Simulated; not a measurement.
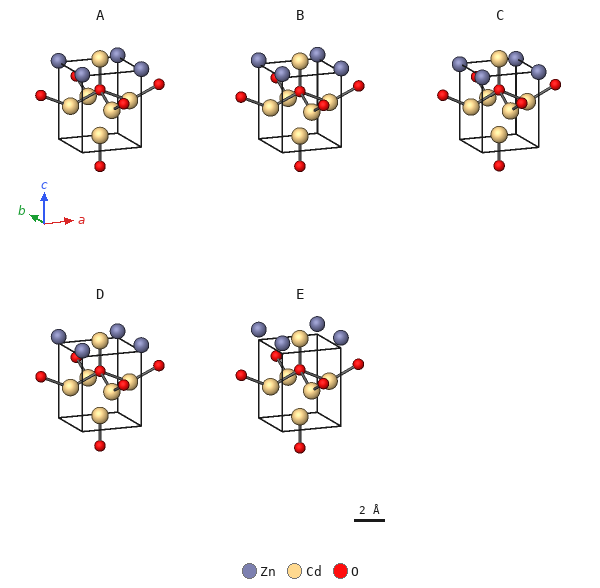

5 geometries from one relaxation of crystalline ZnCd$_{3}$O (a generated structure, set up in P4mm) (coarse preliminary run), in shuffled order. Style: ball-and-stick. Shown: the cell of the calculation, slightly off an axis.

The calculation used an electronic-structure code, DFT PBE, scalar-relativistic, plane waves, PAW. Set-up: plane-wave cutoff 420 eV; k-point mesh 4 × 4 × 4; occupations gaussian; smearing width 0.1 eV; no spin polarisation; cell and atoms relaxed; force threshold 0.04 eV/Å; at most 70 steps.

> Put them in the order of the run, from the start to the converged end.

C, A, B, D, E. They are steps 0, 1, 3, 4, 8, at +0.338 eV per cell of the calculation, +0.166 eV per cell of the calculation, +84.7 meV per cell of the calculation, +58.0 meV per cell of the calculation relative to the last. The energy falls by 0.338 eV per cell of the calculation in 6 accepted moves (8 points after the start). Largest force component: 0.49 eV/Å at the start, 0.037 eV/Å at the end. The pressure goes from 5.48 to 0.01 GPa. The line search rejected the trial step at point 6 of the run, counted from 0. At 1 point the geometry stayed and the basis and grid were re-selected for the new cell (energy shift of 17.8 meV per cell of the calculation at most each time). The largest move relative to the cell is that of the Zn atom, 0.76 Å along +c. By element the largest moves are Zn 0.76 Å, Cd 0.27 Å, O 0.20 Å. The volume changes by +11.5 %, with a = b 4.132 → 4.300 Å (+4.1 %), c 5.317 → 5.474 Å (+2.9 %). Near-neighbour distances that change, for instance: Cd–O 2.299 → 2.367 Å, Cd–O 2.187 → 2.182 Å. Bond angles that change, for instance: O–Cd–O 127.9° → 130.5°, Cd–O–Cd 127.9° → 130.5°. The space group stays P4mm (No. 99). Cost: 86 s on 1 thread of Intel(R) Xeon(R) Processor @ 2.70GHz, with other jobs on the host, peak memory 0.41 GiB.

Limits of the set-up: the k-point mesh may be coarse for a cell with partly filled bands.
